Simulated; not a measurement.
System: CaNi$_{3}$O$_{4}$, space group Pm-3n, 16 atoms in the cell, a structure borrowed from another compound.

```cif
data_structure
_symmetry_space_group_name_H-M 'Pm-3n'
_symmetry_Int_Tables_number 223
_cell_length_a 5.4761
_cell_length_b 5.4761
_cell_length_c 5.4761
_cell_angle_alpha 90.000
_cell_angle_beta 90.000
_cell_angle_gamma 90.000
_cell_volume 164.22
loop_
_atom_site_label
_atom_site_type_symbol
_atom_site_symmetry_multiplicity
_atom_site_Wyckoff_symbol
_atom_site_fract_x
_atom_site_fract_y
_atom_site_fract_z
_atom_site_occupancy
Ca1 Ca 2 a 0.00000 0.00000 0.00000 1
Ni1 Ni 6 c 0.25000 0.00000 0.50000 1
O1 O 8 e 0.25000 0.25000 0.25000 1
```

DFT with PBE, PAW plane waves, Ueff = 6.2 eV on Ni d, spin-polarised, 5×5×5 k mesh, Fermi-Dirac smearing of 0.1 eV.

What Bader charges does it give?

The Bader charges are Ca +1.52 e, Ni +0.99 e and O −1.12 e. Summed over the cell, Ni gives up most (6.0 e) and O takes most (9.0 e). O has the largest basins, 10.3 Å³ on average, and Ca the smallest, 10.0 Å³.

The structure was built from a prototype or by substitution, so it need not be a known phase. The cell is at 5 GPa in this functional.

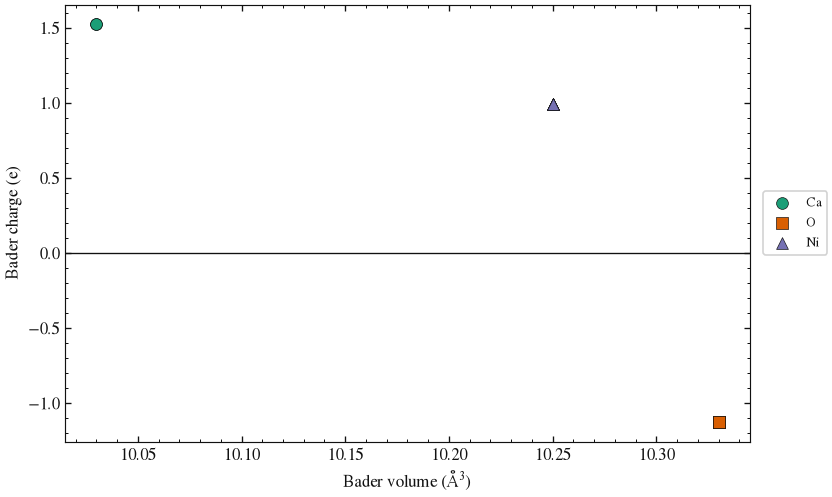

Bader charges of the atoms (positive: electrons lost), against the volumes of their basins.

Cost: the run behind this (16 atoms in its input) took 7.2 min of wall time on 2 threads (processor not recorded). The program was a development build.
